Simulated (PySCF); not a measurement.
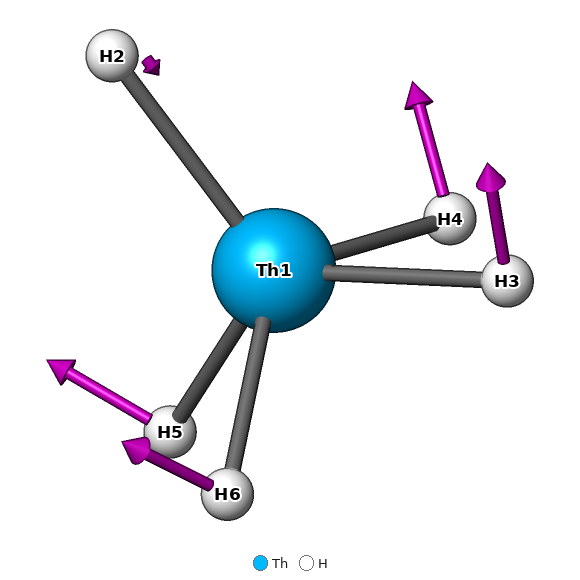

The arrows show one normal mode. The species has charge −1 and is a spin singlet. Harmonic vibrations computed with RKS-based PBE0, Th Stuttgart RSC 1997 with ECP60, H def2-TZVP; scalar-relativistic core potentials; density fitting (PySCF 2.14.0) at a stationary point of the same level.

**Describe the motion.**

Mostly H–Th–H bending.

**At what wavenumber does it lie?**

547 cm⁻¹, infrared intensity 160 km/mol; it is mode 6 of 12 counted from the lowest.

The search tried a few shapes and spins; others may lie lower.

Run time: the PySCF run behind this (6 atoms in its input) took 80 s on 4 threads (processor not recorded).
